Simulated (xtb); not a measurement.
# GFN2-xTB run of GeSbH5 (SMILES [GeH3][SbH2])

We compute a single-point energy of GeSbH5. 

The calculation is run with xtb 6.7.1.

4 further runs of the same task are left out: 2 that didn't finish, 2 set aside as unsound or not needed.

## Step 1: The molecule

The species is GeSbH5 (7 atoms), meant as a singlet with charge 0. As SMILES, `[GeH3][SbH2]`. Geometry: a GFN2-xTB relaxation, a rough one for these elements and not checked as a minimum.

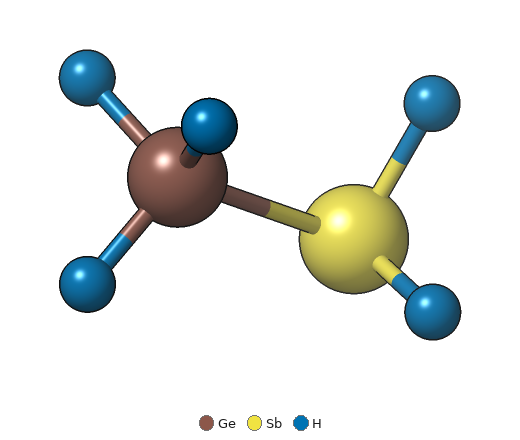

The structure, seen from a chosen angle (germanium brown, antimony yellow, hydrogen blue).

## Step 2: The energy at GFN2-xTB

File geom.xyz:

```xyz
7
start
Ge    -0.47700000    -0.53740000    -0.49433000
Sb     0.72750000     1.61833000     0.20982000
H     -0.44835000    -1.76086000     0.38485000
H     -1.95375000    -0.35819000    -0.74644000
H     -0.01234000    -1.08829000    -1.81952000
H      0.10063000     1.42980000     1.77322000
H      2.06330000     0.69661000     0.69241000
```

Command:

```
xtb geom.xyz --iterations 250 -c 0 > xtb.out 2> xtb.err
```

Output:

```text
* xtb version 6.7.1
   ID    Z sym.   atoms
    1   32 Ge     1
    2   51 Sb     2
    3    1 H      3-7

           -------------------------------------------------
          |                Calculation Setup                |
           -------------------------------------------------

          program call               : xtb geom.xyz --iterations 250 -c 0
          coordinate file            : geom.xyz
          omp threads                :                     1

           -------------------------------------------------
          |                 G F N 2 - x T B                 |
           -------------------------------------------------

      * Hamiltonian:
        H0-scaling (s, p, d)           1.850000    2.230000    2.230000
        zeta-weighting                 0.500000
      * Dispersion:
        s8                             2.700000
        a1                             0.520000
        a2                             5.000000
        s9                             5.000000
      * Repulsion:
        kExp                           1.500000    1.000000
        rExp                           1.000000
      * Coulomb:
        alpha                          2.000000
        third order                    shell-resolved
        anisotropic                    true
        a3                             3.000000
        a5                             4.000000
        cn-shift                       1.200000
        cn-exp                         4.000000
        max-rad                        5.000000

          ...................................................
          :                      SETUP                      :
          :.................................................:
          :  # basis functions                  25          :
          :  # atomic orbitals                  23          :
          :  # shells                           11          :
          :  # electrons                        14          :
          :  max. iterations                   250          :
          :  Hamiltonian                  GFN2-xTB          :
          :  restarted?                      false          :
          :  GBSA solvation                  false          :
          :  PC potential                    false          :
          :  electronic temp.          300.0000000     K    :
          :  accuracy                    1.0000000          :
          :  -> integral cutoff          0.2500000E+02      :
          :  -> integral neglect         0.1000000E-07      :
          :  -> SCF convergence          0.1000000E-05 Eh   :
          :  -> wf. convergence          0.1000000E-03 e    :
          :  Broyden damping             0.4000000          :
          :  net charge                          0          :
          :  unpaired electrons                  0          :
          ...................................................

 iter      E             dE          RMSdq      gap      omega  full diag
   1     -6.6109873 -0.661099E+01  0.947E+00    4.73       0.0  T
   2     -6.5994808  0.115065E-01  0.111E+01    3.88       1.0  T
   3     -6.7002385 -0.100758E+00  0.378E+00    4.38       1.0  T
   4     -6.6910564  0.918210E-02  0.315E+00    4.17       1.0  T
   5     -6.7013107 -0.102543E-01  0.362E-01    4.30       1.0  T
   6     -6.7013826 -0.718455E-04  0.176E-01    4.31       1.0  T
   7     -6.7014042 -0.215826E-04  0.299E-02    4.32       1.3  T
   8     -6.7014045 -0.304801E-06  0.159E-02    4.32       2.4  T
   9     -6.7014046 -0.193280E-06  0.124E-03    4.32      30.6  T
  10     -6.7014047 -0.191385E-08  0.522E-04    4.32      72.5  T
  11     -6.7014047 -0.588551E-10  0.271E-04    4.32     139.6  T

   *** convergence criteria satisfied after 11 iterations ***

         #    Occupation            Energy/Eh            Energy/eV
      -------------------------------------------------------------
         1        2.0000           -0.7908118             -21.5191
         2        2.0000           -0.5992242             -16.3057
         3        2.0000           -0.4349885             -11.8366
         4        2.0000           -0.4308384             -11.7237
         5        2.0000           -0.4255971             -11.5811
         6        2.0000           -0.4085479             -11.1172
         7        2.0000           -0.3762311             -10.2378 (HOMO)
         8                         -0.2175811              -5.9207 (LUMO)
         9                         -0.2124413              -5.7808
        10                         -0.1227463              -3.3401
        11                         -0.1183897              -3.2215
        12                         -0.0569569              -1.5499
       ...                                ...                  ...
        23                          1.1846045              32.2347
      -------------------------------------------------------------
                  HL-Gap            0.1586500 Eh            4.3171 eV
             Fermi-level           -0.2969061 Eh           -8.0792 eV

 SCC (total)                   0 d,  0 h,  0 min,  0.004 sec
 SCC setup                      ...        0 min,  0.000 sec (  2.173%)
 Dispersion                     ...        0 min,  0.000 sec (  1.537%)
 classical contributions        ...        0 min,  0.000 sec (  0.374%)
 integral evaluation            ...        0 min,  0.001 sec ( 14.205%)
 iterations                     ...        0 min,  0.002 sec ( 55.617%)
 molecular gradient             ...        0 min,  0.001 sec ( 23.263%)
 printout                       ...        0 min,  0.000 sec (  2.624%)

         :::::::::::::::::::::::::::::::::::::::::::::::::::::
         ::                     SUMMARY                     ::
         :::::::::::::::::::::::::::::::::::::::::::::::::::::
         :: total energy              -6.674624683493 Eh    ::
         :: gradient norm              0.000731331157 Eh/a0 ::
         :: HOMO-LUMO gap              4.317087297538 eV    ::
         ::.................................................::
         :: SCC energy                -6.701403428602 Eh    ::
         :: -> isotropic ES            0.006782085355 Eh    ::
         :: -> anisotropic ES          0.001171264691 Eh    ::
         :: -> anisotropic XC          0.001418970883 Eh    ::
         :: -> dispersion             -0.004019862398 Eh    ::
         :: repulsion energy           0.026778745108 Eh    ::
         :: add. restraining           0.000000000000 Eh    ::
         :: total charge              -0.000000000000 e     ::
         :::::::::::::::::::::::::::::::::::::::::::::::::::::

           -------------------------------------------------
          |                Property Printout                |
           -------------------------------------------------

    * Orbital Energies and Occupations

         #    Occupation            Energy/Eh            Energy/eV
      -------------------------------------------------------------
         1        2.0000           -0.7908118             -21.5191
         2        2.0000           -0.5992242             -16.3057
         3        2.0000           -0.4349885             -11.8366
         4        2.0000           -0.4308384             -11.7237
         5        2.0000           -0.4255971             -11.5811
         6        2.0000           -0.4085479             -11.1172
         7        2.0000           -0.3762311             -10.2378 (HOMO)
         8                         -0.2175811              -5.9207 (LUMO)
         9                         -0.2124413              -5.7808
        10                         -0.1227463              -3.3401
        11                         -0.1183897              -3.2215
        12                         -0.0569569              -1.5499
        13                         -0.0332866              -0.9058
        14                          0.0110375               0.3003
        15                          0.0138909               0.3780
        16                          0.1107668               3.0141
        17                          0.1200374               3.2664
        18                          0.1297183               3.5298
       ...                                ...                  ...
        23                          1.1846045              32.2347
      -------------------------------------------------------------
                  HL-Gap            0.1586500 Eh            4.3171 eV
             Fermi-level           -0.2969061 Eh           -8.0792 eV

     #   Z          covCN         q      C6AA      α(0)
     1  32 Ge       3.756     0.061   170.573    23.443
     2  51 Sb       2.830     0.267   365.033    36.376
     3   1 H        0.936    -0.021     3.447     2.903
     4   1 H        0.936    -0.057     4.270     3.231
     5   1 H        0.936    -0.058     4.287     3.237
     6   1 H        0.941    -0.096     5.427     3.642
     7   1 H        0.941    -0.096     5.403     3.634

 Mol. C6AA /au·bohr⁶  :       1824.149410
 Mol. C8AA /au·bohr⁸  :     129447.969087
 Mol. α(0) /au        :         76.466838

Wiberg/Mayer (AO) data.
largest (>0.10) Wiberg bond orders for each atom

 ---------------------------------------------------------------------------
     #   Z sym  total        # sym  WBO       # sym  WBO       # sym  WBO
 ---------------------------------------------------------------------------
     1  32 Ge   3.460 --     5 H    0.869     4 H    0.869     3 H    0.848
                             2 Sb   0.801
     2  51 Sb   2.874 --     7 H    0.931     6 H    0.931     1 Ge   0.801
     3   1 H    1.000 --     1 Ge   0.848
     4   1 H    0.997 --     1 Ge   0.869
     5   1 H    0.997 --     1 Ge   0.869
     6   1 H    0.991 --     2 Sb   0.931
     7   1 H    0.991 --     2 Sb   0.931
 ---------------------------------------------------------------------------

Topologies differ in total number of bonds
Writing topology from bond orders to xtbtopo.mol

molecular dipole:
                 x           y           z       tot (Debye)
 q only:        0.151       0.595      -0.135
   full:        0.289       0.882      -0.083       2.368
molecular quadrupole (traceless):
                xx          xy          yy          xz          yz          zz
 q only:       -1.311       0.648       3.012      -0.963      -1.602      -1.701
  q+dip:       -1.447      -0.811       2.834      -2.041      -3.477      -1.388
   full:       -0.468      -0.613       1.595      -1.645      -1.795      -1.126

           -------------------------------------------------
          | TOTAL ENERGY               -6.674624683493 Eh   |
          | GRADIENT NORM               0.000731331157 Eh/α |
          | HOMO-LUMO GAP               4.317087297538 eV   |
           -------------------------------------------------

------------------------------------------------------------------------
------------------------------------------------------------------------
 total:
 * wall-time:     0 d,  0 h,  0 min,  0.016 sec
 *  cpu-time:     0 d,  0 h,  0 min,  0.016 sec
 * ratio c/w:     0.973 speedup
 SCF:
 * wall-time:     0 d,  0 h,  0 min,  0.004 sec
 *  cpu-time:     0 d,  0 h,  0 min,  0.004 sec
 * ratio c/w:     0.979 speedup
```

Standard error:

```text
normal termination of xtb
```

Wall time 0.051 s (1 thread of Intel Xeon at 2.70GHz, shared host).

## Step 3: Outcome

Level: GFN2-xTB.

| quantity | value |
| --- | --- |
| total energy | -6.67462 Eh |
| dipole moment | 2.37 D |
| HOMO energy | -10.24 eV |
| LUMO energy | -5.92 eV |
| HOMO–LUMO gap | 4.32 eV |
| dispersion energy | -10.55 kJ/mol |
| mean polarisability (D4 model) | 76.5 bohr³ |
